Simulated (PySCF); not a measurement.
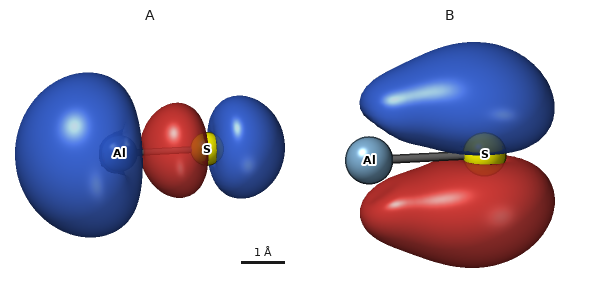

Figure. AlS (charge −1). Two frontier orbitals, each drawn at the value that holds 80 % of its norm (blue and red are the two phases), in no order; of a degenerate pair one member is drawn.

All numbers below come from PBE0/aug-pcseg-1, non-relativistic, at a bond length of 2.109 Å in PySCF.

Name the orbitals and rank them from lowest to highest energy.

Answer. Orbital B: π, occupied, −1.59 eV; mainly on S (90 %).
Orbital A: σ, occupied, −0.90 eV; shared between the atoms (Al 70 %, S 30 %).
